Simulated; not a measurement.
# NiO3: one candidate structure

Where does NiO3 go from the start given, BiF3 (D0_3) type (Fm-3m, No. 225)?

Computed with an electronic-structure code (DFT PBE, scalar-relativistic, plane waves, PAW, unless a step's input says otherwise).

## (1) Starting point

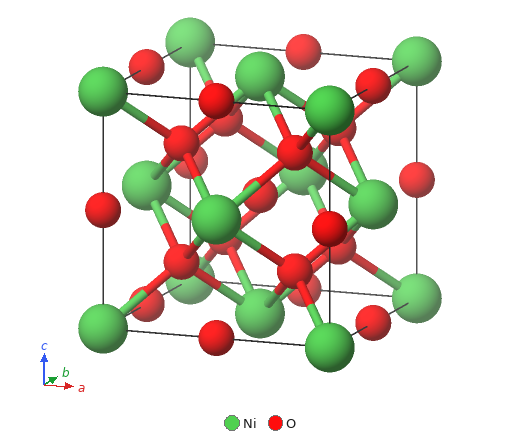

The starting structure, seen slightly off an axis (nickel green, oxygen red). Atoms on the faces are drawn again on the opposite ones. The cell drawn here is the conventional one.

As a file:

```xyz
4
Lattice="0.0000 2.6442 2.6442 2.6442 0.0000 2.6442 2.6442 2.6442 0.0000" Properties=species:S:1:pos:R:3 pbc="T T T"
Ni    0.0000    0.0000    0.0000
O     2.6442    2.6442    2.6442
O     1.3221    1.3221    1.3221
O     3.9663    3.9663    3.9663
```

## (2) A first look at the start

Contents of input.yaml:

```yaml
crystal:
  lattice:
    - [0.0, 2.644232474, 2.644232474]
    - [2.644232474, 0.0, 2.644232474]
    - [2.644232474, 2.644232474, 0.0]
  atoms:
    - { symbol: Ni, position: [0.0, 0.0, 0.0], spin: 2.0 }
    - { symbol: O, position: [0.5, 0.5, 0.5] }
    - { symbol: O, position: [0.25, 0.25, 0.25] }
    - { symbol: O, position: [0.75, 0.75, 0.75] }
basis:
  ecutwfc: 420
kpoints:
  mp_grid: { grid: [6, 6, 6] }
hamiltonian:
  xc: pbe
scf:
  occupations: { method: gaussian, width: 0.1 }
  lower_state_search: "off"
output:
  forces: true
  stress: true
  eigenvalues: true
  populations: true
magnetization:
  spin_polarized: true
```

Command:

```
$ dft run input.yaml --threads 1 --pin off --max-ram 2560MiB --backend cpu --events-out ev --progress --plain --runs-dir out
```

What it wrote, cut to the lines that bear on the results:

```text
[...]
SCF converged after 23 iterations
Magnetization: -0.1665 μB (17.9168 up, 18.0832 down)
Absolute magnetization: 3.1774 μB (∫|ρ↑−ρ↓|, with the PAW one-centre terms)
Spin contamination: 1.7780 ħ² per cell (⟨S²⟩ above its minimum at these occupations)
Per-site moments (μB) at R_I (Å): [(1.4377071687424254, 0.9446136545982574), (-1.5290110272705115, 0.9446136545982574), (-0.016302671646459654, 0.9446136545982574), (-0.016302671646459564, 0.9446136545982574)]
Free energy (F): -7530.683677 eV
[...]
E sigma→0 (E₀):  -7530.678233 eV
Entropy (-TS):   -0.010888 eV (-2.722 meV/atom)
Fermi energy:    8.339864 eV
[...]
--- Forces (eV/Å), atoms counted from 1 ---
  atom   1  Ni     0.00000000    -0.00000000     0.00000000
  atom   2  O      0.00000000     0.00000000    -0.00000000
  atom   3  O      0.00000000    -0.00000000     0.00000000
  atom   4  O     -0.00000000    -0.00000000    -0.00000000
[...]
--- Stress (GPa, compression-positive) ---
      -12.883715      -0.000000      -0.000000
        0.000000     -12.883715       0.000000
       -0.000000      -0.000000     -12.883715
  P = ⅓ Tr σ = -12.8837 GPa (-128.837 kbar)
--- Band table (eV; the first three rows and the last of 32) ---
[... band rows left out ...]
[...]
--- Löwdin populations: 4 sites ---
  site symbol       q [e]    m [muB]
     0     Ni     16.7551     1.4025
     1      O      6.1223    -1.5967
     2      O      6.5076     0.0136
     3      O      6.5076     0.0136
  spilling = 0.002982 (of n_electrons = 36.000000)
```

It took 2.1 s on 1 thread of Intel Xeon 6975P-C (Granite Rapids), shared host; peak memory 0.32 GiB.

By site:

| atom | moment in the atom's sphere (μB) | Löwdin electrons |
| --- | --- | --- |
| Ni1 | 1.44 | 16.76 |
| O2 | -1.53 | 6.12 |
| O3 | -0.02 | 6.51 |
| O4 | -0.02 | 6.51 |

The probe gives pressure -12.9 GPa, largest force 0.00 eV/Å, gap on this mesh none (metal). With stress or forces this large, a rough relaxation on a coarse mesh goes ahead of the careful one.

## (3) A loose first relaxation

input.yaml: that of step 2 with these lines changed.

```diff
@@ -6,4 +6,4 @@
   atoms:
-    - { symbol: Ni, position: [0.0, 0.0, 0.0], spin: 2.0 }
-    - { symbol: O, position: [0.5, 0.5, 0.5] }
+    - { symbol: Ni, position: [0.0, 0.0, 0.0], spin: 1.58 }
+    - { symbol: O, position: [0.5, 0.5, 0.5], spin: -1.68 }
     - { symbol: O, position: [0.25, 0.25, 0.25] }
@@ -26 +26,6 @@
   spin_polarized: true
+relax:
+  adjacent_minimum: "off"
+  f_tol: 0.04
+  max_steps: 70
+  cell: { stress_tol: 0.4 }
```

Command:

```
$ dft run input.yaml --threads 1 --pin off --max-ram 2560MiB --backend cpu --events-out ev --progress --plain --runs-dir out
```

What it wrote:

```text
Warning: RAYON_NUM_THREADS=1 ignored (pool sized by the plan → 1); use --threads N
Engine: dft, x86_64-unknown-linux-gnu
Pseudopotentials: kind: paw
Pseudopotential: Ni, paw, valence charge 18, recommended cutoff 420 eV (normal), Ni.paw
Pseudopotential: O, paw, valence charge 6, recommended cutoff 420 eV (normal), O.paw
Functional definition: PBE
  parameter kappa = 0.804
  parameter beta = 0.06672455060314922
  exchange = pbe_x(kappa = kappa, mu = beta*pi^2/3)
  correlation = pbe_c(beta = beta)
Crystal: 4 atoms, lattice volume = 36.977 Å³
Basis set: ecut = 420 eV, 725 PW (Γ), exchange–correlation on 50×50×50 points (8 copies of the dense FFT grid, shifted against one another)
Bands: 24, of which v1, the nominal top of the filled ones, is band 18 counted from 1 (17 counted from 0)
Symmetry: 48 space group operations
Space group: Fm-3m (ITA 225), of the structure as read, at distance tolerance 3.3e-5 Å
Magnetic group: BNS 225.116 (UNI 1618), of the structure as read, at distance tolerance 3.3e-5 Å
k-points: 16 of 216
Non-local potential: Ni, projectors of the file, l = 0: 3, l = 1: 2, l = 2: 3, l = 3: 1
Non-local potential: O, projectors of the file, l = 0: 2, l = 1: 2, l = 2: 1
PAW form: soft (Blöchl's): semilocal exchange-correlation on the pseudo side does not see the compensation charge
PAW one-centre angular grid: Ni, 590 points (default); XC on 64 Gauss nodes
PAW one-centre angular grid: O, 110 points (default); XC on 64 Gauss nodes
Initial density: superposition of atomic densities (chi_scale 0.1, normalization cell, long waves kept (reshape's long-wave potential 0.01 eV rms))
Starting moments: Σ|m| = 3.26 μB on 2 of 4 sites
Initial wavefunctions: pseudopotential atomic-orbital guess
Functional: x = pbe(κ = 0.804, μ = 0.2195149727645171), c = pbe(β = 0.06672455060314922)
SCF iter   1: F=—  HF=-7545.892353 eV  |F-HF|=—  |Δ(HF+E_count)|=         —  Δρ=3.89e-1 (↑1.45e-1 ↓3.89e-1)  dr2=9.51e1  dr2_m=5.28e0  M=-0.276 μB ∫|m|=1.479 μB  β_m=0.30  ethr=3.10e-3  ⟨swp⟩=4.2  Hψ=2930  notcnv=0
preconditioner: auto → Kerker (q_TF=auto, 2.716 Å⁻¹)  [metal: Δε(μ)=0.043 eV  Ē_g=13.217 eV  σ=0.100 eV  W_gap=0.23  n_scr=14 (ndim 8)  ℏωp=32.3 eV  f_vac=0.000  D(μ)=3.25/eV (n_scr^D=50)]
spin=Collinear: Kerker preconditioning applied to the charge; magnetization (m = ρ↑ − ρ↓) channel mixes plain (no charge-response kernel on spin).
SCF iter   2: F=—  HF=-7532.245658 eV  |F-HF|=—  |Δ(HF+E_count)|=    1.36e1  Δρ=1.43e-1 (↑1.43e-1 ↓7.77e-2)  dr2=1.23e1  dr2_m=7.02e-1  M=-0.365 μB ∫|m|=1.603 μB  β_m=0.30  ethr=3.10e-3  ⟨swp⟩=3.9  Hψ=2195  notcnv=0  defer=46
SCF iter   3: F=—  HF=-7531.005870 eV  |F-HF|=—  |Δ(HF+E_count)|=    1.24e0  Δρ=7.71e-2 (↑5.66e-2 ↓7.71e-2)  dr2=7.72e0  dr2_m=2.48e-1  M=-0.351 μB ∫|m|=2.266 μB  β_m=0.30  ethr=3.10e-3  ⟨swp⟩=2.8  Hψ=1769  notcnv=0  defer=35
SCF iter   4: F=—  HF=-7531.614701 eV  |F-HF|=—  |Δ(HF+E_count)|=   6.09e-1  Δρ=2.30e-1 (↑1.34e-1 ↓2.30e-1)  dr2=3.70e1  dr2_m=1.01e0  M=0.387 μB ∫|m|=2.562 μB  β_m=0.30  ethr=3.10e-3  ⟨swp⟩=2.4  Hψ=1187  notcnv=0  defer=36
SCF iter   5: F=—  HF=-7534.517680 eV  |F-HF|=—  |Δ(HF+E_count)|=    2.90e0  Δρ=2.40e-1 (↑1.04e-1 ↓2.40e-1)  dr2=3.94e1  dr2_m=1.82e0  M=-0.828 μB ∫|m|=1.490 μB  β_m=0.30  ethr=3.10e-3  ⟨swp⟩=3.4  Hψ=1867  notcnv=0  defer=24
SCF iter   6: F=—  HF=-7530.529650 eV  |F-HF|=—  |Δ(HF+E_count)|=    3.99e0  Δρ=6.47e-2 (↑2.69e-2 ↓6.47e-2)  dr2=1.20e0  dr2_m=4.42e-1  M=-0.425 μB ∫|m|=2.534 μB  β_m=1.00  ethr=3.10e-3  ⟨swp⟩=3.2  Hψ=1501  notcnv=0  defer=33
SCF iter   7: F=—  HF=-7530.518076 eV  |F-HF|=—  |Δ(HF+E_count)|=   1.16e-2  Δρ=1.86e-2 (↑1.86e-2 ↓1.06e-2)  dr2=3.29e-1  dr2_m=1.72e-2  M=-0.482 μB ∫|m|=2.609 μB  β_m=0.30  ethr=3.10e-3  ⟨swp⟩=2.1  Hψ=1159  notcnv=0  defer=40
SCF iter   8: F=—  HF=-7530.570038 eV  |F-HF|=—  |Δ(HF+E_count)|=   5.20e-2  Δρ=1.54e-2 (↑1.54e-2 ↓1.01e-2)  dr2=7.80e-2  dr2_m=4.51e-2  M=-0.425 μB ∫|m|=2.752 μB  β_m=1.00  ethr=9.14e-4  ⟨swp⟩=1.5  Hψ=784  notcnv=0  defer=40
SCF iter   9: F=—  HF=-7530.582983 eV  |F-HF|=—  |Δ(HF+E_count)|=   1.29e-2  Δρ=1.34e-2 (↑1.07e-2 ↓1.34e-2)  dr2=1.94e-1  dr2_m=2.86e-3  M=-0.484 μB ∫|m|=2.735 μB  β_m=0.30  ethr=2.17e-4  ⟨swp⟩=2.4  Hψ=1156  notcnv=0  defer=40
SCF iter  10: F=—  HF=-7530.610746 eV  |F-HF|=—  |Δ(HF+E_count)|=   2.78e-2  Δρ=1.14e-2 (↑1.14e-2 ↓5.38e-3)  dr2=1.23e-2  dr2_m=2.38e-2  M=-0.394 μB ∫|m|=2.870 μB  β_m=1.00  ethr=2.17e-4  ⟨swp⟩=1.4  Hψ=949  notcnv=0  defer=40
SCF iter  11: F=—  HF=-7530.618771 eV  |F-HF|=—  |Δ(HF+E_count)|=   8.02e-3  Δρ=9.64e-3 (↑6.40e-3 ↓9.64e-3)  dr2=1.02e-2  dr2_m=2.06e-2  M=-0.330 μB ∫|m|=2.977 μB  β_m=1.00  ethr=3.43e-5  ⟨swp⟩=1.0  Hψ=781  notcnv=0  defer=40
SCF iter  12: F=—  HF=-7530.626004 eV  |F-HF|=—  |Δ(HF+E_count)|=   7.23e-3  Δρ=4.24e-3 (↑2.81e-3 ↓4.24e-3)  dr2=3.67e-3  dr2_m=3.69e-3  M=-0.302 μB ∫|m|=3.022 μB  β_m=1.00  ethr=2.83e-5  ⟨swp⟩=1.5  Hψ=833  notcnv=0  defer=40
SCF iter  13: F=—  HF=-7530.643756 eV  |F-HF|=—  |Δ(HF+E_count)|=   1.78e-2  Δρ=4.11e-3 (↑2.54e-3 ↓4.11e-3)  dr2=1.12e-2  dr2_m=1.49e-3  M=-0.285 μB ∫|m|=3.044 μB  β_m=0.30  ethr=1.02e-5  ⟨swp⟩=2.3  Hψ=1225  notcnv=0  defer=40
Mixer restart at iter 13: flushing history
spin-set hold released at iteration 13 (site moments contracting): the magnetisation degrees of freedom join the quasi-Newton model from the next iteration; the mixer history was flushed
SCF iter  14: F=—  HF=-7530.660448 eV  |F-HF|=—  |Δ(HF+E_count)|=   1.67e-2  Δρ=4.53e-3 (↑3.54e-3 ↓4.53e-3)  dr2=1.87e-3  dr2_m=5.12e-3  M=-0.261 μB ∫|m|=3.078 μB  β_m=0.65  ethr=1.02e-5  ⟨swp⟩=2.2  Hψ=1217  notcnv=0  defer=40
SCF iter  15: F=—  HF=-7530.678339 eV  |F-HF|=—  |Δ(HF+E_count)|=   1.79e-2  Δρ=8.08e-3 (↑3.52e-3 ↓8.08e-3)  dr2=8.68e-3  dr2_m=1.12e-2  M=-0.219 μB ∫|m|=3.133 μB  β_m=0.82  ethr=5.18e-6  ⟨swp⟩=2.0  Hψ=1336  notcnv=0  defer=40
SCF iter  16: F=—  HF=-7530.689794 eV  |F-HF|=—  |Δ(HF+E_count)|=   1.15e-2  Δρ=1.55e-2 (↑6.41e-3 ↓1.55e-2)  dr2=1.37e-1  dr2_m=7.56e-3  M=-0.259 μB ∫|m|=3.065 μB  β_m=0.58  ethr=5.18e-6  ⟨swp⟩=2.0  Hψ=1435  notcnv=0  defer=41  recentre
SCF iter  17: F=—  HF=-7530.685123 eV  |F-HF|=—  |Δ(HF+E_count)|=   4.67e-3  Δρ=1.22e-2 (↑3.90e-3 ↓1.22e-2)  dr2=5.29e-2  dr2_m=1.38e-2  M=-0.164 μB ∫|m|=3.212 μB  β_m=0.61  ethr=5.18e-6  ⟨swp⟩=2.0  Hψ=1623  notcnv=0  defer=42
SCF iter  18: F=—  HF=-7530.683625 eV  |F-HF|=—  |Δ(HF+E_count)|=   1.50e-3  Δρ=1.77e-3 (↑1.45e-3 ↓1.77e-3)  dr2=1.32e-3  dr2_m=5.99e-4  M=-0.176 μB ∫|m|=3.182 μB  β_m=0.81  ethr=5.18e-6  ⟨swp⟩=2.1  Hψ=1215  notcnv=0  defer=43
SCF iter  19: F=—  HF=-7530.683652 eV  |F-HF|=—  |Δ(HF+E_count)|=   2.70e-5  Δρ=4.79e-4 (↑4.79e-4 ↓2.53e-4)  dr2=1.02e-4  dr2_m=2.69e-5  M=-0.173 μB ∫|m|=3.178 μB  β_m=0.90  ethr=3.66e-6  ⟨swp⟩=1.0  Hψ=764  notcnv=0  defer=43
SCF iter  20: F=—  HF=-7530.683655 eV  |F-HF|=—  |Δ(HF+E_count)|=   3.65e-6  Δρ=2.51e-4 (↑1.23e-4 ↓2.51e-4)  dr2=2.68e-5  dr2_m=5.76e-6  M=-0.168 μB ∫|m|=3.180 μB  β_m=0.95  ethr=2.84e-7  ⟨swp⟩=1.6  Hψ=871  notcnv=0  defer=43
SCF iter  21: F=—  HF=-7530.683677 eV  |F-HF|=—  |Δ(HF+E_count)|=   2.13e-5  Δρ=2.20e-5 (↑1.74e-5 ↓2.20e-5)  dr2=1.12e-7  dr2_m=1.13e-7  M=-0.167 μB ∫|m|=3.178 μB  β_m=0.98  ethr=7.46e-8  ⟨swp⟩=1.2  Hψ=759  notcnv=0  defer=43
SCF iter  22: F=—  HF=-7530.683677 eV  |F-HF|=—  |Δ(HF+E_count)|=   2.43e-7  Δρ=7.29e-5 (↑2.07e-5 ↓7.29e-5)  dr2=2.60e-6  dr2_m=2.61e-7  M=-0.167 μB ∫|m|=3.177 μB  β_m=0.98  ethr=2.78e-10  ⟨swp⟩=8.2  Hψ=3452  notcnv=0
SCF iter  23: F=-7530.683677 eV  HF=-7530.683677 eV  |F-HF|=4.18e-8  |Δ(HF+E_count)|=   1.31e-7  Δρ=8.09e-6 (↑4.66e-6 ↓8.09e-6)  dr2=4.48e-8  dr2_m=4.81e-9  M=-0.166 μB ∫|m|=3.178 μB  ethr=2.78e-10  ⟨swp⟩=2.2  Hψ=2570  notcnv=0
SCF 1 converged in 23 iterations: F = -7530.683677 eV  dr2 = 4.48e-8
relax step   1: F+E_penalty+E_count = -7530.68367664 eV  Δ(F+E_penalty+E_count) = +0.000e0 eV  max|allowed force component| = 6.361e-18 eV/Å  Δτ_max = 0.0000 Å  P = -12.883 GPa  Ω = 36.977 Å³  (23 SCF iters, dr2 threshold 1.00e-7 eV, accepted)
[... 21 lines left out ...]
relax step   2: F+E_penalty+E_count = -7530.82610503 eV  Δ(F+E_penalty+E_count) = -1.424e-1 eV  max|allowed force component| = 5.435e-17 eV/Å  Δτ_max = 0.0000 Å  P = -5.114 GPa  Ω = 34.751 Å³  energy of the carried Pulay correction = +1.445e-2 eV  (12 SCF iters, dr2 threshold 4.00e-7 eV, accepted)
[... 15 lines left out ...]
relax step   3: F+E_penalty+E_count = -7530.85337069 eV  Δ(F+E_penalty+E_count) = -2.727e-2 eV  max|allowed force component| = 4.915e-17 eV/Å  Δτ_max = 0.0000 Å  P = +0.909 GPa  Ω = 33.428 Å³  energy of the carried Pulay correction = +2.349e-2 eV  (10 SCF iters, dr2 threshold 4.00e-7 eV, accepted)
[... 16 lines left out ...]
relax step   4: F+E_penalty+E_count = -7530.85254557 eV  Δ(F+E_penalty+E_count) = +8.251e-4 eV  max|allowed force component| = 7.286e-17 eV/Å  Δτ_max = 0.0000 Å  P = -0.051 GPa  Ω = 33.621 Å³  energy of the carried Pulay correction = +2.215e-2 eV  (9 SCF iters, dr2 threshold 4.00e-7 eV, accepted)
[... 14 lines left out ...]
relax step   5: F+E_penalty+E_count = -7530.83862009 eV  Δ(F+E_penalty+E_count) = +1.393e-2 eV  max|allowed force component| = 6.129e-17 eV/Å  Δτ_max = 0.0000 Å  P = -0.817 GPa  Ω = 33.621 Å³  stress off target by 8.17e-1 GPa  SCF on the basis re-selected at this cell (its energy is not comparable with the rows above)  (10 SCF iters)
[... 14 lines left out ...]
relax step   6: F+E_penalty+E_count = -7530.84016472 eV  Δ(F+E_penalty+E_count) = -1.545e-3 eV  max|allowed force component| = 5.609e-17 eV/Å  Δτ_max = 0.0000 Å  P = +0.011 GPa  Ω = 33.456 Å³  energy of the carried Pulay correction = +1.127e-3 eV  (9 SCF iters, dr2 threshold 4.00e-7 eV, accepted)
[... 9 lines left out ...]
relax step   7: F+E_penalty+E_count = -7530.83915313 eV  Δ(F+E_penalty+E_count) = +1.012e-3 eV  max|allowed force component| = 5.493e-17 eV/Å  Δτ_max = 0.0000 Å  P = -0.027 GPa  Ω = 33.456 Å³  stress off target by 2.68e-2 GPa  SCF on the basis re-selected at this cell (its energy is not comparable with the rows above)  (6 SCF iters)
basis re-selected at this cell: Δ(F+E_penalty+E_count) = +1.012e-3 eV, ΔP = -0.038 GPa vs the last step (what re-selecting the basis moved, of the pressure what is left beyond the Pulay correction that the steps carried, after the strain that the cell walked since its last selection, with what the two solves' SCF thresholds leave and, on support functions, any second-order correction that the steps lacked; it is no measure of the basis error at this ecutwfc). This SCF's stress stands 2.68e-2 GPa from its target on what of the cell is left free (relax.cell.stress_tol is 4.00e-1 GPa) and its largest allowed force component is 5.49e-17 eV/Å (relax.f_tol is 4.00e-2 eV/Å): within both
SCF converged after 6 iterations
Magnetization: -0.1613 μB (17.9193 up, 18.0807 down)
Absolute magnetization: 2.9927 μB (∫|ρ↑−ρ↓|, with the PAW one-centre terms)
Spin contamination: 1.6246 ħ² per cell (⟨S²⟩ above its minimum at these occupations)
Per-site moments (μB) at R_I (Å): [(1.3470451985685679, 0.9136274853516987), (-1.433779048378392, 0.9136274853516989), (-0.013919772196876552, 0.913627485351699), (-0.013919772196876685, 0.9136274853516987)]
Free energy (F): -7530.839153 eV
Harris-Foulkes:  -7530.839153 eV  (|F-HF|=7.89e-10)
Internal energy: -7530.828192 eV  (E = F + TS)
E sigma→0 (E₀):  -7530.833672 eV
Entropy (-TS):   -0.010962 eV (-2.740 meV/atom)
Fermi energy:    10.073978 eV
--- Per-component energies (eV) ---
  E_band       = -396.909364
  E_kinetic    = 784.750973
  E_local      = -4685.967567  (includes V_loc(G=0)·N_el)
  E_nonlocal   = 784.714253
  E_hartree    = 1864.221927
  E_xc         = -298.905581
  E_vxc        = -382.206970  (∫ρ·V_xc dr)
  E_paw        = -2099.732653  (= ΣΔE_a)
  E_vpaw       = -626.648602  (= ΣTr[D̂ρ^β])
  E_aug_tail   = 0.007227  (compensation charges beyond the density's cutoff)
  E_ewald      = -3879.916770
  E_smearing   = -0.010962  (= −TS)
  E_closure    = -0.000000  (closes the sum)
  Σ components = -7530.839153   (vs F -7530.839153, Δ=0.00e0)
--- Forces (eV/Å), atoms counted from 1 ---
  atom   1  Ni     0.00000000    -0.00000000    -0.00000000
  atom   2  O      0.00000000     0.00000000     0.00000000
  atom   3  O     -0.00000000    -0.00000000    -0.00000000
  atom   4  O      0.00000000     0.00000000     0.00000000
  max |Σ_I F_I| component: 6.94e-18 eV/Å
--- Stress (GPa, compression-positive) ---
       -0.026848      -0.000000      -0.000000
       -0.000000      -0.026848      -0.000000
       -0.000000      -0.000000      -0.026848
  P = ⅓ Tr σ = -0.0268 GPa (-0.268 kbar)
--- Band table (eV; the first three rows and the last of 32) ---
  k-point 0 ↑: bands = ["-94.5497", "-54.8978", "-54.8978", "-54.8978", "-10.0827", "-5.9339", "-4.1146", "4.8591", "4.8591", "4.8591", "7.4397", "7.4397", "7.4397", "7.8155", "7.8155", "9.6450", "9.6450", "9.6450", "10.1733", "10.1733", "10.1733", "16.4412", "24.0914", "24.0914"]
  k-point 1 ↑: bands = ["-94.5497", "-54.8983", "-54.8979", "-54.8979", "-9.8054", "-6.1467", "-4.3776", "4.8882", "4.8882", "4.9430", "6.9265", "6.9265", "8.1280", "8.2654", "8.3878", "8.3878", "9.1100", "9.1100", "10.6497", "10.6785", "10.6785", "17.3190", "23.6447", "23.6447"]
  k-point 2 ↑: bands = ["-94.5496", "-54.8993", "-54.8981", "-54.8981", "-9.0413", "-6.7802", "-4.9042", "4.8614", "4.8614", "5.4125", "6.8202", "6.8202", "6.9011", "8.1502", "8.1502", "8.9859", "8.9859", "9.0116", "10.7424", "11.2904", "11.2904", "18.4367", "23.3514", "23.3514"]
  k-point 15 ↓: bands = ["-92.8414", "-53.2347", "-53.2341", "-53.2337", "-8.8952", "-7.5919", "-7.1149", "2.9208", "4.2319", "5.8372", "5.8446", "7.9568", "8.3219", "8.4891", "8.8834", "8.9546", "9.4463", "9.5852", "10.2286", "10.7464", "11.0604", "18.4472", "23.5691", "24.9269"]
--- Relaxed structure (5 steps of the walk, 5 accepted, 2 SCFs on fresh bases) ---
  F+E_penalty+E_count = -7530.83915313 eV   max|allowed force component| = 5.493e-17 eV/Å   (the final SCF, on the basis selected at the relaxed cell)
  cell:  # Å, volume = 33.4560 Å³
    - [6.353292003516688e-34, 2.5574936950634872, 2.5574936950634872]
    - [2.5574936950634872, 7.229059071670618e-34, 2.5574936950634872]
    - [2.5574936950634872, 2.5574936950634872, 2.499916903639399e-34]
  atoms:
    - { symbol: Ni, position: [-2.648556620999298e-35, 4.6270277500603174e-36, 3.2110609393092723e-35] }
    - { symbol: O, position: [0.5, 0.5, 0.5] }
    - { symbol: O, position: [0.25, 0.25, 0.25] }
    - { symbol: O, position: [0.7500000000000001, 0.7500000000000001, 0.7500000000000001] }
--- Löwdin populations: 4 sites ---
  site symbol       q [e]    m [muB]
     0     Ni     16.7480     1.3107
     1      O      6.1423    -1.5072
     2      O      6.4993     0.0178
     3      O      6.4993     0.0178
  spilling = 0.003086 (of n_electrons = 36.000000)
```

It took 8.8 s on 1 thread of Intel Xeon 6975P-C (Granite Rapids), shared host; peak memory 0.35 GiB.

Step by step:

```
step  energy from step 1 (eV/cell)  largest force component (eV/Å)  pressure (GPa)  volume (Å³)
   1                        0.0000                          0.0000          -12.88        36.98
   2                       -0.1424                          0.0000           -5.11        34.75
   3                       -0.1697                          0.0000            0.91        33.43
   4                       -0.1689                          0.0000           -0.05        33.62
   5                       -0.1549                          0.0000           -0.82        33.62
   6                       -0.1565                          0.0000            0.01        33.46
   7                       -0.1555                          0.0000           -0.03        33.46
```

Step 1 is the start. Steps 5, 7 each repeat the geometry before them on a plane-wave basis chosen anew, so the energy can jump there without any move. The walk judges its steps with a correction for the finite basis (Pulay term) that this column leaves out, so accepted steps can climb here and lower ones be refused.

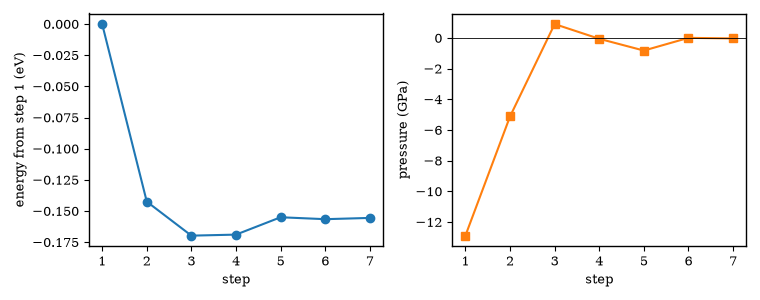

Energy and pressure along the relaxation.

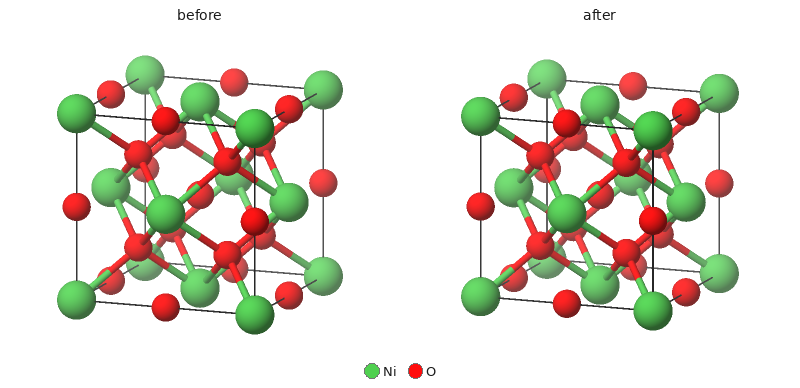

Before and after, at one scale.

Lengths and angles in the start's conventional setting:

|  | before | after | change |
| --- | --- | --- | --- |
| a (Å) | 5.288 | 5.115 | -3.3 % |
| b (Å) | 5.288 | 5.115 | -3.3 % |
| c (Å) | 5.288 | 5.115 | -3.3 % |
| volume (Å³/atom) | 9.24 | 8.36 | -9.5 % |
| shortest distance (Å) | 2.290 | 2.215 | -3.3 % |
| space group (0.01 Å) | Fm-3m | Fm-3m | same |

Forces and stress were held to the start's 48 operations: a distortion of lower symmetry was not tested.

Per atom:

| atom | moment in the atom's sphere (μB) | Löwdin electrons |
| --- | --- | --- |
| Ni1 | 1.35 | 16.75 |
| O2 | -1.43 | 6.14 |
| O3 | -0.01 | 6.50 |
| O4 | -0.01 | 6.50 |

(Continued in part 2 of 3.)
